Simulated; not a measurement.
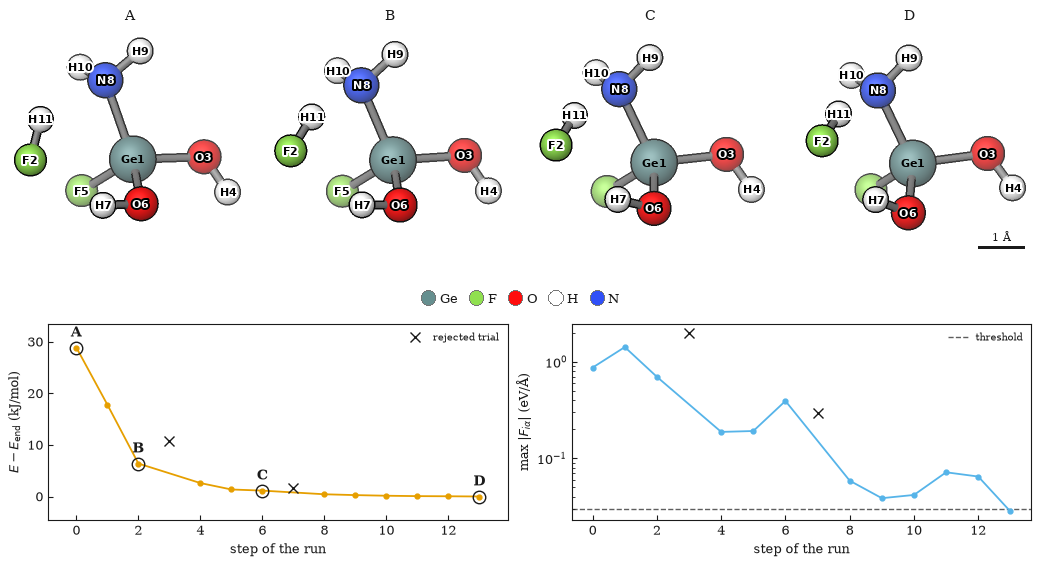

Frames of a relaxation of GeNH5O2F2, marked on the history of the run. A ball-and-stick model, seen at a tilt.

The run was meant to prepare an end point of a later path (reaction) calculation, from a guessed geometry; whether the relaxed structure still is that end point isn't judged here.

Level of theory: RKS PBE0-D4/def2-SVP.

Input file:
```yaml
crystal:
  periodic: [false, false, false]
  atoms:
    - { symbol: Ge, position_ang: [0.52796, 0.24449, -0.260854] }
    - { symbol: F, position_ang: [-1.124957, 0.260504, 2.112303] }
    - { symbol: O, position_ang: [1.734294, -0.040174, -1.497828] }
    - { symbol: H, position_ang: [1.64346, -0.916892, -1.889732] }
    - { symbol: F, position_ang: [-0.850338, 1.020176, -0.964224] }
    - { symbol: O, position_ang: [0.115965, -1.330037, 0.365719] }
    - { symbol: H, position_ang: [-0.531911, -1.21952, 1.078361] }
    - { symbol: "N", position_ang: [1.196961, 1.497783, 0.964041] }
    - { symbol: H, position_ang: [2.213711, 1.470087, 1.00565] }
    - { symbol: H, position_ang: [0.910425, 2.435087, 0.685956] }
    - { symbol: H, position_ang: [-0.38137, 0.750396, 2.375008] }
basis:
  gaussian: { orbitals: def2-SVP }
hamiltonian:
  xc: pbe0
  dispersion: d4
relax:
  f_tol: 0.03
  max_steps: 50
```

Run as
```bash
dft run input.yaml --threads 4 --pin off --max-ram 5120MiB --backend cpu --events-out ev --progress --plain --runs-dir out
```

### Describe the path.

Over 11 accepted moves (13 points after the start) the energy falls by 28.9 kJ/mol. Largest force component: 0.87 eV/Å at the start, 0.028 eV/Å at the end. The line search rejected the trial steps at points 3, 7 of the run, counted from 0. F2 moves most after the best rigid fit: 0.68 Å. By element the largest moves are F 0.68 Å, H 0.45 Å, O 0.40 Å, N 0.28 Å, Ge 0.16 Å. Near-neighbour distances that change, for instance: F2–H11 0.928 → 0.968 Å, Ge1–N8 1.876 → 1.843 Å, O6–H7 0.969 → 0.979 Å, Ge1–O6 1.744 → 1.737 Å. Bond angles that change, for instance: O6–Ge1–N8 116.9° → 111.2°, O3–Ge1–O6 105.7° → 110.7°. Among other motions, groups turn about Ge1–O6 by about 35°. From step 0 to 2: H11 moves most (0.38 Å), energy −22.5 kJ/mol. From step 2 to 6: F2 moves most (0.26 Å), energy −5.25 kJ/mol. From step 6 to 13: F2 moves most (0.27 Å), energy −1.14 kJ/mol.

Run time: the PBE0-D4/def2-SVP relaxation behind this (11 atoms in its input) took 30 s on 4 threads of Arm Neoverse V2, with a peak memory of 0.34 GiB. The host was shared, so the time is rough. The program was a development build.
